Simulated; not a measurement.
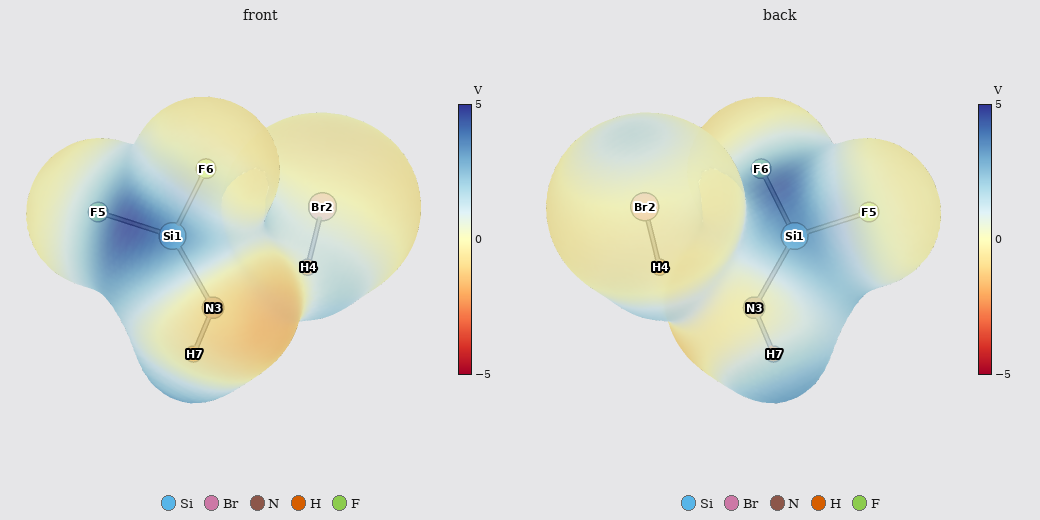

The picture shows: F2HNSi···HBr. The electrostatic potential painted on the density surface at 0.004 e/bohr³, seen from the front and from behind; the colour scale runs from red (negative) to blue (positive).

Not at a stationary point (largest force 0.7 eV/Å).

These are results of an electronic-structure code, UKS B3LYP-D4/def2-mTZVP, not measurements.

Input

```
crystal:
  periodic: [false, false, false]
  atoms:
    - { symbol: Si, position_ang: [-0.7073, -0.0493, 0.1466] }
    - { symbol: Br, position_ang: [1.2657, 0.9955, 1.6599] }
    - { symbol: "N", position_ang: [0.577, -0.3527, -0.8452] }
    - { symbol: H, position_ang: [1.5704, 0.1881, -0.1381] }
    - { symbol: F, position_ang: [-1.8682, 1.008, -0.0772] }
    - { symbol: F, position_ang: [-1.4738, -1.1039, 1.0462] }
    - { symbol: H, position_ang: [0.6362, -0.6855, -1.7922] }
magnetization:
  spin_polarized: true
basis:
  gaussian: { orbitals: def2-mTZVP }
hamiltonian:
  xc: b3lyp
  dispersion: d4
relax:
  f_tol: 0.15
  max_steps: 25
  restrain:
    - { distance: [3, 1], at: 1.51, k: 30.0 }
    - { distance: [0, 1], at: 3.61, k: 30.0 }
    - { distance: [3, 2], at: 2.32, k: 30.0 }
output:
  orbitals: {}
```

Command:

```sh
dft run input.yaml --threads 4 --pin off --max-ram 5120MiB --backend cpu --events-out ev --progress --plain --runs-dir out
```

The fields are those of the run's last geometry, not of the input's.

Question: Which sites attract a positive test charge, and which a negative one?

Answer: A positive charge is drawn to the negative regions and a negative charge to the positive ones. The most negative region (about −1.6 V) lies over N3, the most positive (about +4.5 V) over Si1. Br2 shows a σ-hole: about +1.3 V at the tip opposite its bond, against about −0.3 V on its flanks. N3 is a likely acceptor of a hydrogen bond.

Time and hardware: the B3LYP-D4/def2-mTZVP relaxation behind this (7 atoms in its input) took 81 s of wall time on 4 threads of Arm Neoverse N1, with a peak memory of 0.43 GiB. The host was shared, and the program was a development build.
